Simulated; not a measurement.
**Run report: C2P, geometry relaxation (part 1 of 2)**

The run: geometry relaxation of C2P, multiplicity 2, SMILES [C]=C=[P]. Method and program: UHF-CCSD(T), frozen core/cc-pV(T+d)Z.

The run did not end well.

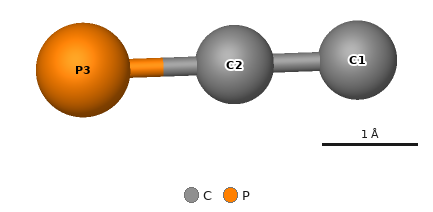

**Figure 1.** The structure as given in the input (ball-and-stick view, seen at a tilt; atoms are numbered from 1 in the order of the input). Bond lengths as drawn: C–C 1.30 Å and C–P 1.60 Å.

**The input**
```yaml
crystal:
  periodic: [false, false, false]
  atoms:
    - { symbol: C, position_ang: [0.0, 0.0, -1.40270288] }
    - { symbol: C, position_ang: [0.0, 0.0, -0.09969368] }
    - { symbol: P, position_ang: [0.0, 0.0, 1.50239656] }
magnetization:
  spin_polarized: true
  initial_magnetization: 1
basis:
  gaussian: { orbitals: "cc-pV(T+d)Z.json" }
correlation:
  method: ccsd_t
scf:
  omitted_lower_state_checks: [cluster_reference]
relax:
  f_tol: 0.002
  max_steps: 40
```

Command:
```bash
dft run input.yaml --threads 4 --pin off --max-ram 10240MiB --backend cpu --events-out ev --progress --plain --runs-dir out
```

**Output**
```
The last accepted step is kept in [file] (removed where the run ends without a failure and the disk answers)
Engine: dft, aarch64-unknown-linux-gnu
Functional definition: HF
  exchange = exact_x
  correlation = 0
these checks for a lower state are left out or cut short: cluster_reference
669 factors; integrals over basis functions are off by at most 3.4e-4 eV
mean field evaluation 1: about -11326.4648 eV, gradient 1.9e1 eV
mean field evaluation 2: about -11326.4660 eV, gradient 1.9e1 eV
mean field evaluation 4: about -11329.1070 eV, gradient 3.1e0 eV
mean field evaluation 8: about -11329.3448 eV, gradient 3.5e-1 eV
mean field evaluation 16: about -11329.5039 eV, gradient 7.2e-3 eV
mean field evaluation 32: about -11329.5068 eV, gradient 2.9e-6 eV
mean field evaluation 64: about -11327.7679 eV, gradient 9.3e0 eV
mean field evaluation 96: about -11327.4691 eV, gradient 5.2e0 eV
mean field evaluation 128: about -11329.5039 eV, gradient 8.0e-5 eV
mean field evaluation 160: about -11329.3456 eV, gradient 2.8e-1 eV
mean field evaluation 192: about -11329.3262 eV, gradient 1.4e-2 eV
mean field -11329.50682996 eV, -416.3516965853 hartree, gradient 2.9e-6 eV, S^2 1.384258; 15 other end points of the search recorded, 0 dependent functions left out
7 core orbitals not correlated: weight in the atoms' cores, before any rotation towards them, 1.000 or more for the frozen orbitals, at most 0.000 for the correlated occupied ones
reference -11329.50682996 eV, -416.3516965853 hartree; 7, 6 occupied and 85, 86 virtual orbitals, 669 factors
second order -9.40731985 eV of doubles, -0.00000000 eV of singles
cycle   1  -9.92040469 eV  change   -5.1e-1 eV  update   1.3e-1
cycle   2  -10.45726451 eV  change   -5.4e-1 eV  update   6.3e-2
cycle   3  -10.71510641 eV  change   -2.6e-1 eV  update   5.4e-2
cycle   4  -10.79882119 eV  change   -8.4e-2 eV  update   3.2e-2
cycle   5  -10.83617096 eV  change   -3.7e-2 eV  update   2.0e-2
cycle   6  -10.86433913 eV  change   -2.8e-2 eV  update   1.1e-2
cycle   7  -10.87372908 eV  change   -9.4e-3 eV  update   6.1e-3
cycle   8  -10.87995651 eV  change   -6.2e-3 eV  update   4.0e-3
cycle   9  -10.88172455 eV  change   -1.8e-3 eV  update   2.8e-3
cycle  10  -10.88366340 eV  change   -1.9e-3 eV  update   2.0e-3
cycle  11  -10.88510353 eV  change   -1.4e-3 eV  update   1.2e-3
cycle  12  -10.88498648 eV  change    1.2e-4 eV  update   6.4e-4
cycle  13  -10.88536164 eV  change   -3.8e-4 eV  update   3.5e-4
cycle  14  -10.88528756 eV  change    7.4e-5 eV  update   1.8e-4
cycle  15  -10.88515009 eV  change    1.4e-4 eV  update   8.2e-5
cycle  16  -10.88504056 eV  change    1.1e-4 eV  update   4.4e-5
cycle  17  -10.88495203 eV  change    8.9e-5 eV  update   2.4e-5
cycle  18  -10.88491979 eV  change    3.2e-5 eV  update   1.0e-5
cycle  19  -10.88490187 eV  change    1.8e-5 eV  update   5.2e-6
cycle  20  -10.88489594 eV  change    5.9e-6 eV  update   3.0e-6
cycle  21  -10.88489834 eV  change   -2.4e-6 eV  update   2.0e-6
cycle  22  -10.88490091 eV  change   -2.6e-6 eV  update   1.0e-6
cycle  23  -10.88490256 eV  change   -1.6e-6 eV  update   5.0e-7
cycle  24  -10.88490308 eV  change   -5.3e-7 eV  update   2.9e-7
cycle  25  -10.88490324 eV  change   -1.6e-7 eV  update   1.6e-7
cycle  26  -10.88490334 eV  change   -1.0e-7 eV  update   1.1e-7
perturbative correction -0.72828636 eV, -0.0267640299 hartree
the calculation of the forces begins
WARN: the results are in doubt because the forces depend on a large response of the orbitals (multiplier 0.037) and may be wrong
WARN: the results are in doubt because the forces break the atoms' symmetry
relax step   1: F+E_penalty+E_count = -11341.12001965 eV  Δ(F+E_penalty+E_count) = +0.000e0 eV  max|allowed force component| = 7.171e-1 eV/Å  Δτ_max = 0.0000 Å  (834 SCF iters, accepted)
these checks for a lower state are left out or cut short: starts, cluster_reference, orbital_swaps, neighbouring_geometries, increment
669 factors; integrals over basis functions are off by at most 3.4e-4 eV
mean field evaluation 224: about -11329.5109 eV, gradient 1.0e-3 eV
mean field evaluation 256: about -11329.5112 eV, gradient 1.7e-1 eV
mean field evaluation 288: about -11329.4817 eV, gradient 1.7e0 eV
mean field -11329.51157328 eV, -416.3518708993 hartree, gradient 1.7e-10 eV, S^2 1.407716; 1 other end points of the search recorded, 0 dependent functions left out
7 core orbitals not correlated: weight in the atoms' cores, before any rotation towards them, 1.000 or more for the frozen orbitals, at most 0.000 for the correlated occupied ones
reference -11329.51157328 eV, -416.3518708993 hartree; 7, 6 occupied and 85, 86 virtual orbitals, 669 factors
second order -9.37598074 eV of doubles, -0.00000000 eV of singles
cycle   1  -9.89689542 eV  change   -5.2e-1 eV  update   1.3e-1
cycle   2  -10.43924743 eV  change   -5.4e-1 eV  update   6.3e-2
cycle   3  -10.70302802 eV  change   -2.6e-1 eV  update   5.5e-2
cycle   4  -10.79183656 eV  change   -8.9e-2 eV  update   3.3e-2
cycle   5  -10.83022012 eV  change   -3.8e-2 eV  update   2.0e-2
cycle   6  -10.85971532 eV  change   -2.9e-2 eV  update   1.1e-2
cycle   7  -10.86994578 eV  change   -1.0e-2 eV  update   6.3e-3
cycle   8  -10.87633713 eV  change   -6.4e-3 eV  update   4.1e-3
cycle   9  -10.87829998 eV  change   -2.0e-3 eV  update   2.9e-3
cycle  10  -10.88028128 eV  change   -2.0e-3 eV  update   2.1e-3
cycle  11  -10.88177689 eV  change   -1.5e-3 eV  update   1.3e-3
cycle  12  -10.88168662 eV  change    9.0e-5 eV  update   6.6e-4
cycle  13  -10.88209106 eV  change   -4.0e-4 eV  update   3.7e-4
cycle  14  -10.88202027 eV  change    7.1e-5 eV  update   1.9e-4
cycle  15  -10.88188056 eV  change    1.4e-4 eV  update   8.7e-5
cycle  16  -10.88175895 eV  change    1.2e-4 eV  update   4.7e-5
cycle  17  -10.88166395 eV  change    9.5e-5 eV  update   2.5e-5
cycle  18  -10.88162575 eV  change    3.8e-5 eV  update   1.1e-5
cycle  19  -10.88160404 eV  change    2.2e-5 eV  update   5.4e-6
cycle  20  -10.88159745 eV  change    6.6e-6 eV  update   2.7e-6
cycle  21  -10.88159854 eV  change   -1.1e-6 eV  update   1.8e-6
cycle  22  -10.88160044 eV  change   -1.9e-6 eV  update   1.0e-6
cycle  23  -10.88160178 eV  change   -1.3e-6 eV  update   5.1e-7
cycle  24  -10.88160249 eV  change   -7.1e-7 eV  update   3.1e-7
cycle  25  -10.88160272 eV  change   -2.3e-7 eV  update   1.6e-7
cycle  26  -10.88160280 eV  change   -8.2e-8 eV  update   1.1e-7
cycle  27  -10.88160280 eV  change  -3.7e-10 eV  update   7.1e-8
cycle  28  -10.88160281 eV  change   -1.1e-8 eV  update   5.5e-8
cycle  29  -10.88160281 eV  change    7.0e-9 eV  update   4.3e-8
cycle  30  -10.88160279 eV  change    1.5e-8 eV  update   3.4e-8
cycle  31  -10.88160280 eV  change   -4.1e-9 eV  update   3.2e-8
cycle  32  -10.88160280 eV  change   -5.5e-9 eV  update   2.5e-8
cycle  33  -10.88160281 eV  change   -5.4e-9 eV  update   2.3e-8
cycle  34  -10.88160280 eV  change    7.9e-9 eV  update   2.1e-8
cycle   1  -10.88160312 eV  update   1.4e-7
cycle   2  -10.88160313 eV  change   -7.1e-9 eV  update   5.2e-8
cycle   3  -10.88160320 eV  change   -7.0e-8 eV  update   2.7e-8
cycle   4  -10.88160323 eV  change   -3.1e-8 eV  update   2.0e-8
cycle   5  -10.88160327 eV  change   -3.9e-8 eV  update   1.4e-8
cycle   6  -10.88160329 eV  change   -2.6e-8 eV  update   8.7e-9
cycle   7  -10.88160330 eV  change   -1.1e-8 eV  update   4.9e-9
cycle   8  -10.88160331 eV  change   -2.8e-9 eV  update   3.3e-9
cycle   9  -10.88160331 eV  change   -2.4e-9 eV  update   2.3e-9
cycle  10  -10.88160331 eV  change  -9.8e-11 eV  update   1.5e-9
perturbative correction -0.73183458 eV, -0.0268944249 hartree
the calculation of the forces begins
WARN: the results are in doubt because the forces depend on a large response of the orbitals (multiplier 0.036) and may be wrong
relax step   2: F+E_penalty+E_count = -11341.12501117 eV  Δ(F+E_penalty+E_count) = -4.992e-3 eV  max|allowed force component| = 1.967e-1 eV/Å  Δτ_max = 0.0073 Å  (623 SCF iters, accepted)
[... from here on the SCF iterations and repeated set-up lines of each step are left out, up to the last step ...]
relax step   3: F+E_penalty+E_count = -11341.12560298 eV  Δ(F+E_penalty+E_count) = -5.918e-4 eV  max|allowed force component| = 6.446e-2 eV/Å  Δτ_max = 0.0023 Å  (119 SCF iters, accepted)
relax step   4: F+E_penalty+E_count = -11341.12545199 eV  Δ(F+E_penalty+E_count) = +1.510e-4 eV  max|allowed force component| = 5.395e-2 eV/Å  Δτ_max = 0.0026 Å  (561 SCF iters, rejected (line search))
relax step   5: F+E_penalty+E_count = -11341.12555328 eV  Δ(F+E_penalty+E_count) = +4.970e-5 eV  max|allowed force component| = 5.210e-2 eV/Å  Δτ_max = 0.0013 Å  (639 SCF iters, rejected (line search))
relax step   6: F+E_penalty+E_count = -11341.12557993 eV  Δ(F+E_penalty+E_count) = +2.305e-5 eV  max|allowed force component| = 5.126e-2 eV/Å  Δτ_max = 0.0006 Å  (677 SCF iters, rejected (line search))
relax step   7: F+E_penalty+E_count = -11341.12564804 eV  Δ(F+E_penalty+E_count) = -4.506e-5 eV  max|allowed force component| = 5.495e-2 eV/Å  Δτ_max = 0.0003 Å  (104 SCF iters, accepted)
relax step   8: F+E_penalty+E_count = -11341.12506593 eV  Δ(F+E_penalty+E_count) = +5.821e-4 eV  max|allowed force component| = 5.994e-2 eV/Å  Δτ_max = 0.0067 Å  (469 SCF iters, rejected (line search))
relax step   9: F+E_penalty+E_count = -11341.12536280 eV  Δ(F+E_penalty+E_count) = +2.852e-4 eV  max|allowed force component| = 5.518e-2 eV/Å  Δτ_max = 0.0034 Å  (529 SCF iters, rejected (line search))
relax step  10: F+E_penalty+E_count = -11341.12548389 eV  Δ(F+E_penalty+E_count) = +1.642e-4 eV  max|allowed force component| = 5.297e-2 eV/Å  Δτ_max = 0.0017 Å  (618 SCF iters, rejected (line search))
relax step  11: F+E_penalty+E_count = -11341.12553777 eV  Δ(F+E_penalty+E_count) = +1.103e-4 eV  max|allowed force component| = 5.190e-2 eV/Å  Δτ_max = 0.0008 Å  (624 SCF iters, rejected (line search))
relax step  12: F+E_penalty+E_count = -11341.12556307 eV  Δ(F+E_penalty+E_count) = +8.497e-5 eV  max|allowed force component| = 5.137e-2 eV/Å  Δτ_max = 0.0004 Å  (730 SCF iters, rejected (line search))
relax step  13: F+E_penalty+E_count = -11341.12557531 eV  Δ(F+E_penalty+E_count) = +7.273e-5 eV  max|allowed force component| = 5.271e-2 eV/Å  Δτ_max = 0.0002 Å  (672 SCF iters, rejected (line search))
relax step  14: F+E_penalty+E_count = -11341.12558133 eV  Δ(F+E_penalty+E_count) = +6.671e-5 eV  max|allowed force component| = 5.380e-2 eV/Å  Δτ_max = 0.0001 Å  (717 SCF iters, rejected (line search))
relax step  15: F+E_penalty+E_count = -11341.12565303 eV  Δ(F+E_penalty+E_count) = -4.984e-6 eV  max|allowed force component| = 5.441e-2 eV/Å  Δτ_max = 0.0001 Å  (101 SCF iters, accepted)
relax step  16: F+E_penalty+E_count = -11341.12338435 eV  Δ(F+E_penalty+E_count) = +2.269e-3 eV  max|allowed force component| = 1.136e-1 eV/Å  Δτ_max = 0.0210 Å  (106 SCF iters, rejected (line search))
relax step  17: F+E_penalty+E_count = -11341.12496268 eV  Δ(F+E_penalty+E_count) = +6.904e-4 eV  max|allowed force component| = 6.123e-2 eV/Å  Δτ_max = 0.0079 Å  (463 SCF iters, rejected (line search))
relax step  18: F+E_penalty+E_count = -11341.12530211 eV  Δ(F+E_penalty+E_count) = +3.509e-4 eV  max|allowed force component| = 5.592e-2 eV/Å  Δτ_max = 0.0040 Å  (428 SCF iters, rejected (line search))
relax step  19: F+E_penalty+E_count = -11341.12545017 eV  Δ(F+E_penalty+E_count) = +2.029e-4 eV  max|allowed force component| = 5.338e-2 eV/Å  Δτ_max = 0.0020 Å  (608 SCF iters, rejected (line search))
relax step  20: F+E_penalty+E_count = -11341.12551896 eV  Δ(F+E_penalty+E_count) = +1.341e-4 eV  max|allowed force component| = 5.214e-2 eV/Å  Δτ_max = 0.0010 Å  (630 SCF iters, rejected (line search))
relax step  21: F+E_penalty+E_count = -11341.12555207 eV  Δ(F+E_penalty+E_count) = +1.010e-4 eV  max|allowed force component| = 5.153e-2 eV/Å  Δτ_max = 0.0005 Å  (613 SCF iters, rejected (line search))
relax step  22: F+E_penalty+E_count = -11341.12556830 eV  Δ(F+E_penalty+E_count) = +8.472e-5 eV  max|allowed force component| = 5.258e-2 eV/Å  Δτ_max = 0.0002 Å  (666 SCF iters, rejected (line search))
relax step  23: F+E_penalty+E_count = -11341.12557633 eV  Δ(F+E_penalty+E_count) = +7.669e-5 eV  max|allowed force component| = 5.346e-2 eV/Å  Δτ_max = 0.0001 Å  (675 SCF iters, rejected (line search))
relax step  24: F+E_penalty+E_count = -11341.12558033 eV  Δ(F+E_penalty+E_count) = +7.270e-5 eV  max|allowed force component| = 5.390e-2 eV/Å  Δτ_max = 0.0001 Å  (724 SCF iters, rejected (line search))
relax step  25: F+E_penalty+E_count = -11341.12558233 eV  Δ(F+E_penalty+E_count) = +7.070e-5 eV  max|allowed force component| = 5.412e-2 eV/Å  Δτ_max = 0.0000 Å  (679 SCF iters, rejected (line search))
relax step  26: F+E_penalty+E_count = -11341.12558332 eV  Δ(F+E_penalty+E_count) = +6.971e-5 eV  max|allowed force component| = 5.423e-2 eV/Å  Δτ_max = 0.0000 Å  (677 SCF iters, rejected (line search))
relax step  27: F+E_penalty+E_count = -11341.12557384 eV  Δ(F+E_penalty+E_count) = +7.919e-5 eV  max|allowed force component| = 5.189e-2 eV/Å  Δτ_max = 0.0008 Å  (671 SCF iters, rejected (line search))
relax step  28: F+E_penalty+E_count = -11341.12558564 eV  Δ(F+E_penalty+E_count) = +6.739e-5 eV  max|allowed force component| = 5.139e-2 eV/Å  Δτ_max = 0.0004 Å  (739 SCF iters, rejected (line search))
relax step  29: F+E_penalty+E_count = -11341.12558662 eV  Δ(F+E_penalty+E_count) = +6.641e-5 eV  max|allowed force component| = 5.115e-2 eV/Å  Δτ_max = 0.0002 Å  (681 SCF iters, rejected (line search))
relax step  30: F+E_penalty+E_count = -11341.12558588 eV  Δ(F+E_penalty+E_count) = +6.715e-5 eV  max|allowed force component| = 5.103e-2 eV/Å  Δτ_max = 0.0001 Å  (716 SCF iters, rejected (line search))
relax step  31: F+E_penalty+E_count = -11341.12558520 eV  Δ(F+E_penalty+E_count) = +6.783e-5 eV  max|allowed force component| = 5.173e-2 eV/Å  Δτ_max = 0.0001 Å  (718 SCF iters, rejected (line search))
relax step  32: F+E_penalty+E_count = -11341.12558478 eV  Δ(F+E_penalty+E_count) = +6.824e-5 eV  max|allowed force component| = 5.304e-2 eV/Å  Δτ_max = 0.0000 Å  (673 SCF iters, rejected (line search))
relax step  33: F+E_penalty+E_count = -11341.12558456 eV  Δ(F+E_penalty+E_count) = +6.847e-5 eV  max|allowed force component| = 5.369e-2 eV/Å  Δτ_max = 0.0000 Å  (680 SCF iters, rejected (line search))
relax step  34: F+E_penalty+E_count = -11341.12565399 eV  Δ(F+E_penalty+E_count) = -9.677e-7 eV  max|allowed force component| = 5.409e-2 eV/Å  Δτ_max = 0.0000 Å  (99 SCF iters, accepted)
relax step  35: F+E_penalty+E_count = -11341.12528973 eV  Δ(F+E_penalty+E_count) = +3.643e-4 eV  max|allowed force component| = 5.646e-2 eV/Å  Δτ_max = 0.0040 Å  (425 SCF iters, rejected (line search))
relax step  36: F+E_penalty+E_count = -11341.12547532 eV  Δ(F+E_penalty+E_count) = +1.787e-4 eV  max|allowed force component| = 5.354e-2 eV/Å  Δτ_max = 0.0020 Å  (656 SCF iters, rejected (line search))
relax step  37: F+E_penalty+E_count = -11341.12553937 eV  Δ(F+E_penalty+E_count) = +1.146e-4 eV  max|allowed force component| = 5.220e-2 eV/Å  Δτ_max = 0.0010 Å  (642 SCF iters, rejected (line search))
relax step  38: F+E_penalty+E_count = -11341.12556427 eV  Δ(F+E_penalty+E_count) = +8.972e-5 eV  max|allowed force component| = 5.155e-2 eV/Å  Δτ_max = 0.0005 Å  (604 SCF iters, rejected (line search))
```

The CCSD(T)/cc-pV(T+d)Z relaxation behind this (3 atoms in its input) lasted 22 min of wall time on 4 threads of Arm Neoverse V2, with a peak memory of 1.4 GiB. The host was shared with other jobs. The program was a development build.
